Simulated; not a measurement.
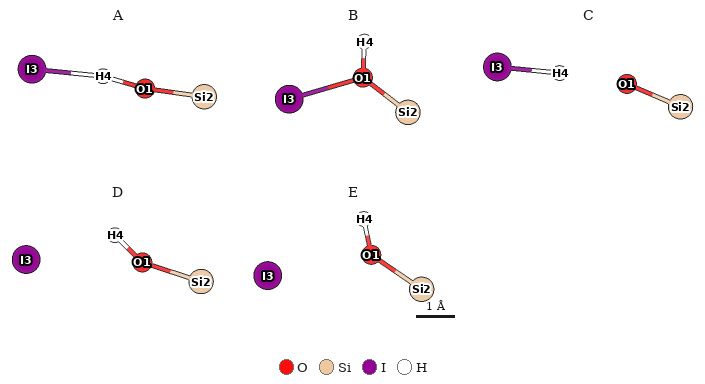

5 geometries from one relaxation of SiHOI, in shuffled order. A ball-and-stick model, seen from a free direction.

Theory: RKS PBE-D4/def2-SVP. (force threshold 0.03 eV/Å; at most 250 steps)

Order the frames from highest to lowest energy.

Answer. B, E, D, A, C. They are steps 0, 3, 6, 9, 18, at +410.7 kJ/mol, +146.8 kJ/mol, +109.5 kJ/mol, +37.1 kJ/mol relative to the last. The largest move after the best rigid fit is that of H4, 1.36 Å. Largest moves by element: H 1.36 Å, I 1.12 Å, Si 1.01 Å, O 0.79 Å. Near-neighbour distances that change, for instance: Si2–I3 3.176 → 4.981 Å, O1–I3 2.050 → 3.474 Å, I3–H4 2.539 → 1.661 Å, O1–H4 0.970 → 1.815 Å. New bonds form, among them: I3–H4 (2.54 → 1.66 Å). Bonds break, among them: O1–H4 (0.97 → 1.82 Å), O1–I3 (2.05 → 3.47 Å). The energy falls by 410.7 kJ/mol in 16 accepted moves (18 points after the start). Largest force component: 8 eV/Å at the start, 0.0056 eV/Å at the end. The line search rejected the trial steps at points 12, 17 of the run, counted from 0.

Timing: the run behind this (4 atoms in its input) needed 19 s of wall time on 2 threads of Arm Neoverse V2. Command: `dft run in.yaml --threads 2 --pin off --events-out ev --progress --plain --max-ram 4352MiB`. The host was shared with other jobs. The program was a development build.
